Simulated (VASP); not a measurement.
# H-terminated Si(111): relaxation, ionisation energy and affinity, part 2 of 3

Aim: ionisation energy and electron affinity of H-terminated Si(111), from a slab and a bulk run lined up through core potentials.

VASP 6.6.1, plane waves and PAW; the level of theory is named at each step.

So far. Step 2 (Relaxing the bulk crystal): The run ended after 2 ionic steps, 0.000 eV below its first step, once forces and stress met EDIFFG = -0.02.

## Step 4: Surface relaxation

This step: PBEsol; plane waves and PAW (Si, H) (VASP 6.6.1).

System of this step: H-terminated Si(111). The cell holds 12 atoms: 10 Si and 2 H. Cell: a = 3.846 Å, b = 3.846 Å, c = 32.285 Å, α = 90.0°, β = 90.0°, γ = 60.0°. It derives from Si. 10 layers of Si at this functional's lattice, H on top and H below. Vacuum lies along c.

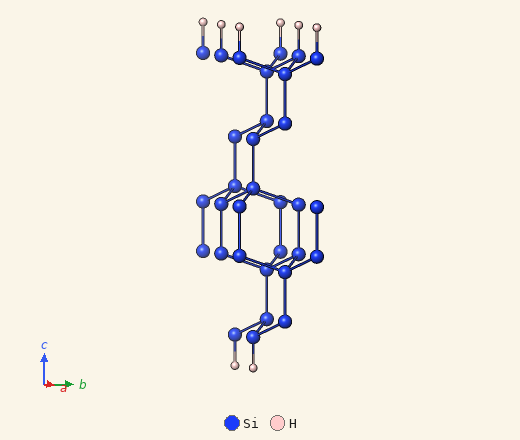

The cell of this step (silicon blue, hydrogen pink). 2×1×1 cells are drawn. Some periodic images of atoms are drawn too.

All atoms relax at the fixed cell.

Input file INCAR:

```
SYSTEM = Si5H
PREC = Normal
ENCUT = 320
EDIFF = 1E-05
NELM = 120
ISMEAR = 0
SIGMA = 0.03
LREAL = .FALSE.
ALGO = Fast
GGA = PS
NBANDS = 33
LORBIT = 11
LWAVE = .FALSE.
LCHARG = .FALSE.
KPAR = 4
IBRION = 2
NSW = 60
ISIF = 2
EDIFFG = -0.03
POTIM = 0.4
MAXMIX = 40
IDIPOL = 3
LDIPOL = .TRUE.
DIPOL = 0.5 0.5 0.5
```

Input file POSCAR:

```
Si5H
1.0
    3.8457604227      0.0000000000      0.0000000000
    1.9228802113      3.3305262229      0.0000000000
    0.0000000000      0.0000000000     32.2852135038
Si H
10 2
Direct
    0.3333333300      0.3333333300      0.2933231300
    0.6666666700      0.6666666700      0.3176380600
    0.6666666700      0.6666666700      0.3905828400
    0.0000000000      0.0000000000      0.4148977600
    0.0000000000      0.0000000000      0.4878425400
    0.3333333300      0.3333333300      0.5121574600
    0.3333333300      0.3333333300      0.5851022400
    0.6666666700      0.6666666700      0.6094171600
    0.6666666700      0.6666666700      0.6823619400
    0.0000000000      0.0000000000      0.7066768700
    0.3333333300      0.3333333300      0.2477914500
    0.0000000000      0.0000000000      0.7522085500
```

Input file KPOINTS:

```
Automatic mesh
0
Gamma
9 9 1
0 0 0
```

PAW data sets: Si and H (PBE family, release 64).

Command:

```
> mpirun -np 4 vasp_std
```

The program printed:

```text
[banner, memory and clock lines left out]
running    4 mpi-ranks, on    1 nodes
 distrk:  each k-point on    1 cores,    4 groups
 distr:  one band on    1 cores,    1 groups

 POSCAR found type information on POSCAR SiH
 POSCAR found :  2 types and      12 ions
 [... a notice as in an earlier step ...]

 LDA part: xc-table for (Slater+PW92), standard interpolation
 POSCAR, INCAR and KPOINTS ok, starting setup
 FFT: planning ... GRIDC
 FFT: planning ... GRID_SOFT
 FFT: planning ... GRID
 WAVECAR not read
 entering main loop
       N       E                     dE             d eps       ncg     rms          rms(c)
DAV:   1     0.124431287843E+03    0.12443E+03   -0.11256E+04   792   0.661E+02
DAV:   2    -0.530820547838E+02   -0.17751E+03   -0.17067E+03  1082   0.148E+02
DAV:   3    -0.649694352789E+02   -0.11887E+02   -0.11722E+02   973   0.384E+01
DAV:   4    -0.653945663606E+02   -0.42513E+00   -0.42413E+00  1288   0.855E+00
DAV:   5    -0.654028171974E+02   -0.82508E-02   -0.82477E-02  1136   0.114E+00    0.122E+01
RMM:   6    -0.642251375206E+02    0.11777E+01   -0.53613E-01   792   0.239E+00    0.726E+00
RMM:   7    -0.636698583693E+02    0.55528E+00   -0.13700E+00   807   0.394E+00    0.601E-01
RMM:   8    -0.636663811947E+02    0.34772E-02   -0.12251E-01   812   0.136E+00    0.251E-01
RMM:   9    -0.636676307131E+02   -0.12495E-02   -0.29852E-02   871   0.674E-01    0.263E-01
RMM:  10    -0.636680696617E+02   -0.43895E-03   -0.64080E-03   939   0.314E-01    0.283E-01
RMM:  11    -0.636669361883E+02    0.11335E-02   -0.20622E-03   821   0.149E-01    0.471E-01
RMM:  12    -0.636682985379E+02   -0.13623E-02   -0.33484E-03   797   0.189E-01    0.535E-01
RMM:  13    -0.636683633465E+02   -0.64809E-04   -0.33424E-04   828   0.706E-02    0.402E-01
RMM:  14    -0.636683846557E+02   -0.21309E-04   -0.82900E-05   747   0.363E-02    0.413E-01
RMM:  15    -0.636683106439E+02    0.74012E-04   -0.21601E-04   788   0.429E-02    0.167E-01
RMM:  16    -0.636689186113E+02   -0.60797E-03   -0.10326E-03   898   0.812E-02    0.186E-01
RMM:  17    -0.636692768985E+02   -0.35829E-03   -0.10853E-04   731   0.379E-02    0.201E-02
RMM:  18    -0.636696200584E+02   -0.34316E-03   -0.29351E-05   615   0.199E-02    0.111E-02
RMM:  19    -0.636696897395E+02   -0.69681E-04   -0.62121E-06   543   0.853E-03    0.230E-02
RMM:  20    -0.636697822157E+02   -0.92476E-04   -0.62134E-06   547   0.769E-03    0.168E-03
RMM:  21    -0.636697939746E+02   -0.11759E-04   -0.97980E-07   394   0.370E-03    0.532E-03
RMM:  22    -0.636698058669E+02   -0.11892E-04   -0.46652E-07   330   0.314E-03    0.384E-03
RMM:  23    -0.636698132878E+02   -0.74209E-05   -0.50397E-07   338   0.314E-03
   1 F= -.63669813E+02 E0= -.63669813E+02  d E =-.636698E+02
 curvature:   0.00 expect dE= 0.000E+00 dE for cont linesearch  0.000E+00
 trial: gam= 0.00000 g(F)=  0.920E-01 g(S)=  0.000E+00 ort = 0.000E+00 (trialstep = 0.100E+01)
 search vector abs. value=  0.920E-01
 bond charge predicted
       N       E                     dE             d eps       ncg     rms          rms(c)
DAV:   1    -0.636877924343E+02   -0.17987E-01   -0.11816E+00   923   0.458E+00    0.524E-01
RMM:   2    -0.636944283902E+02   -0.66360E-02   -0.76120E-02   805   0.126E+00    0.205E+00
RMM:   3    -0.636926855399E+02    0.17429E-02   -0.16319E-02   820   0.582E-01    0.396E-01
RMM:   4    -0.636928101656E+02   -0.12463E-03   -0.54340E-03   829   0.311E-01    0.227E-01
RMM:   5    -0.636932578307E+02   -0.44767E-03   -0.10028E-03   827   0.151E-01    0.533E-02
RMM:   6    -0.636934752569E+02   -0.21743E-03   -0.34443E-04   867   0.821E-02    0.959E-02
RMM:   7    -0.636934922919E+02   -0.17035E-04   -0.68470E-05   709   0.342E-02    0.745E-02
RMM:   8    -0.636935182660E+02   -0.25974E-04   -0.23272E-05   589   0.181E-02    0.331E-02
RMM:   9    -0.636935477955E+02   -0.29530E-04   -0.53001E-06   535   0.102E-02    0.274E-02
RMM:  10    -0.636935651768E+02   -0.17381E-04   -0.25134E-06   517   0.681E-03    0.240E-02
RMM:  11    -0.636935714361E+02   -0.62593E-05   -0.28527E-06   507   0.610E-03
   2 F= -.63693571E+02 E0= -.63693571E+02  d E =-.237581E-01
[...]
3 F= -.63700037E+02 E0= -.63700037E+02  d E =-.302241E-01
[...]
4 F= -.63700027E+02 E0= -.63700027E+02  d E =-.302137E-01
 curvature:  -0.38 expect dE=-0.135E-03 dE for cont linesearch -0.123E-04
 ZBRENT: accuracy reached
 trial: gam= 0.02265 g(F)=  0.357E-03 g(S)=  0.000E+00 ort =-0.173E-02 (trialstep = 0.938E+00)
 search vector abs. value=  0.326E-03
 bond charge predicted
       N       E                     dE             d eps       ncg     rms          rms(c)
DAV:   1    -0.637001985188E+02   -0.17201E-03   -0.29532E-03   890   0.207E-01    0.292E-02
RMM:   2    -0.637002096095E+02   -0.11091E-04   -0.26954E-04   810   0.671E-02    0.744E-02
RMM:   3    -0.637002120162E+02   -0.24067E-05   -0.78495E-05   768   0.358E-02
   5 F= -.63700212E+02 E0= -.63700212E+02  d E =-.185019E-03
 trial-energy change:   -0.000185  1 .order   -0.000184   -0.000298   -0.000070
 step:   1.2263(harm=  1.2263)  dis= 0.00249  next Energy=   -63.700222 (dE=-0.195E-03)
 reached required accuracy - stopping structural energy minimisation
```

Elapsed: 59 s, on 4 MPI ranks of Intel Xeon Platinum 8488C (Sapphire Rapids), shared host; peak memory 0.99 GiB; 3.9 min of CPU time.

From OUTCAR (step 4):

```text
  LATTYP: Found a hexagonal cell.
 ALAT       =     3.8457604227
 C/A-ratio  =     8.3950142379

 Subroutine GETGRP returns: Found 12 space group operations
 (whereof  6 operations were pure point group operations)

The static configuration has the point symmetry C_3v.
 The point group associated with its full space group is D_3d.

 Found     12 irreducible k-points:

   k-points           NKPTS =     12   k-points in BZ     NKDIM =     12   number of bands    NBANDS=     33

   dimension x,y,z NGX =    18 NGY =   18 NGZ =  144
   dimension x,y,z NGXF=    36 NGYF=   36 NGZF=  288

   ENCUT  =  320.0 eV  23.52 Ry    4.85 a.u.   5.61  5.61 47.09*2*pi/ulx,y,z

   NELECT =      42.0000    total number of electrons

 dipolmoment           0.000000      0.000000      0.000000 electrons x Angstroem

 E-fermi :   0.5792

 k-point     1 :       0.0000    0.0000    0.0000
  band No.  band energies     occupation
    ...
     17      -0.1784      2.00000
     18       0.1483      2.00000
     19       0.1483      2.00000
     20       0.4153      2.00000
     21       0.4153      2.00000
     22       2.0211      0.00000
     23       2.1860      0.00000
     24       2.4454      0.00000
     25       2.7774      0.00000
     26       3.0038      0.00000
    ...

 k-point     2 :       0.1111    0.0000    0.0000
  band No.  band energies     occupation
    ...
     17      -0.4878      2.00000
     18      -0.4286      2.00000
     19      -0.2168      2.00000
     20      -0.0546      2.00000
     21       0.2440      2.00000
     22       2.6360      0.00000
     23       2.6801      0.00000
     24       2.7752      0.00000
     25       3.0213      0.00000
     26       3.2691      0.00000
    ...

  Total       -0.4220882     -0.4220882     -0.7187954      0.0000000      0.0000000      0.0000000
  in kB       -1.6353664     -1.6353664     -2.7849483      0.0000000      0.0000000      0.0000000
  external PRESSURE =      -2.0185604 kB  Pullay stress =       0.0000000 kB

  energy-cutoff  :      320.00
  volume of cell :      413.52
      direct lattice vectors                 reciprocal lattice vectors
     3.845760423  0.000000000  0.000000000     0.260026598 -0.150126426  0.000000000
     1.922880211  3.330526223  0.000000000     0.000000000  0.300252853  0.000000000
     0.000000000  0.000000000 32.285213504     0.000000000  0.000000000  0.030973932

 POSITION                                       TOTAL-FORCE (eV/Angst)
 -----------------------------------------------------------------------------------
      1.92288      1.11018      9.49300        -0.000000      0.000000     -0.007844
      3.84576      2.22035     10.25369         0.000000     -0.000000      0.019126
      3.84576      2.22035     12.60755         0.000000     -0.000000     -0.001144
      3.84576      0.00000     13.39497        -0.000000      0.000000     -0.009067
      0.00000      0.00000     15.74990        -0.000000     -0.000000     -0.001538
      1.92288      1.11018     16.53531         0.000000     -0.000000      0.001538
      1.92288      1.11018     18.89024        -0.000000     -0.000000      0.009067
      3.84576      2.22035     19.67766        -0.000000     -0.000000      0.001144
      3.84576      2.22035     22.03152        -0.000000     -0.000000     -0.019126
      1.92288      3.33053     22.79221         0.000000      0.000000      0.007844
      1.92288      1.11018      7.98216         0.000000      0.000000      0.018505
      0.00000      0.00000     24.30306        -0.000000     -0.000000     -0.018505
 -----------------------------------------------------------------------------------
    total drift:                                0.000000      0.000000      0.000005

  FREE ENERGIE OF THE ION-ELECTRON SYSTEM (eV)
  ---------------------------------------------------
  free  energy   TOTEN  =       -63.7002120162 eV

  energy  without entropy=      -63.7002120162  energy(sigma->0) =      -63.70021202

 vacuum level on the upper side and lower side of the slab         4.935         4.935

 total charge
# of ion       s       p       d       tot
------------------------------------------
    1        0.744   0.967   0.000   1.711
    2        0.748   0.955   0.000   1.703
    3        0.751   0.939   0.000   1.690
    4        0.752   0.938   0.000   1.690
    5        0.752   0.938   0.000   1.690
    6        0.752   0.938   0.000   1.690
    7        0.752   0.938   0.000   1.690
    8        0.751   0.939   0.000   1.690
    9        0.748   0.955   0.000   1.703
   10        0.744   0.967   0.000   1.711
   11        0.547   0.012   0.000   0.560
   12        0.547   0.012   0.000   0.560
--------------------------------------------------
tot          8.591   9.499   0.000  18.089

[... 1 part as in an earlier step ...]

[... 7 further parts left out ...]
```

The run keeps the 12 symmetry operations of its start, so it cannot find a distortion of lower symmetry.

Relaxation path:

```csv
step,energy less that of the first step (eV),largest force (eV/Å)
1,0.0000,0.8533
2,-0.0238,0.3574
3,-0.0302,0.0520
4,-0.0302,0.0553
5,-0.0304,0.0191
```

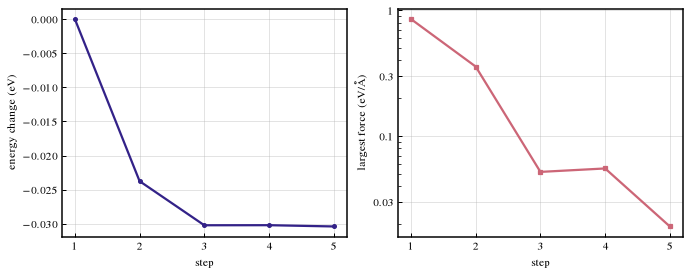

Energy and largest force along the relaxation.

The atoms that moved most (Å):

```csv
atom,dx,dy,dz,length
Si1,0.000,0.000,0.023,0.023
Si10,0.000,0.000,-0.023,0.023
H11,0.000,0.000,-0.018,0.018
H12,0.000,0.000,0.018,0.018
```

The relaxed structure:

```
Si H
1.0
     3.84576    0.00000    0.00000
     1.92288    3.33053    0.00000
     0.00000    0.00000   32.28521
Si H
10 2
Direct
  0.33333 0.33333 0.29404
  0.66667 0.66667 0.31760
  0.66667 0.66667 0.39051
  0.00000 0.00000 0.41489
  0.00000 0.00000 0.48784
  0.33333 0.33333 0.51216
  0.33333 0.33333 0.58511
  0.66667 0.66667 0.60949
  0.66667 0.66667 0.68240
  0.00000 0.00000 0.70596
  0.33333 0.33333 0.24724
  0.00000 0.00000 0.75276
```

Numbers from this step:

```yaml
electronic_cycles: 44
electrons: 42
free_energy_toten: -63.7002 eV
fermi_energy: 0.5792 eV
dipole_moment: 0, 0, 0 e·Å
gap_on_the_k_mesh: 0.7766 eV
least_direct_gap_on_the_k_mesh: 1.606 eV
```

The run ended after 5 ionic steps, 0.030 eV below its first step, once the forces on the free atoms met EDIFFG = -0.03.

(Continued in part 3 of 3.)

[Lines on the potential files, build, host, timing and source positions are cut from VASP's logs without a mark.]

[Logs are printed without paths, hosts, clocks, repeated set-up lines and the standing remarks that a program may print on its own settings, such as how far it seeks lower states.]

[Hosts, paths, dates, database ids (printed as entryN), source tags and the programs' standing remarks are cut or masked in the printed files.]

[Runs that stopped without an error message from VASP are left out.]

[In band tables of VASP the shares of atoms and orbitals are scaled to a sum of 1 inside the atoms' spheres.]
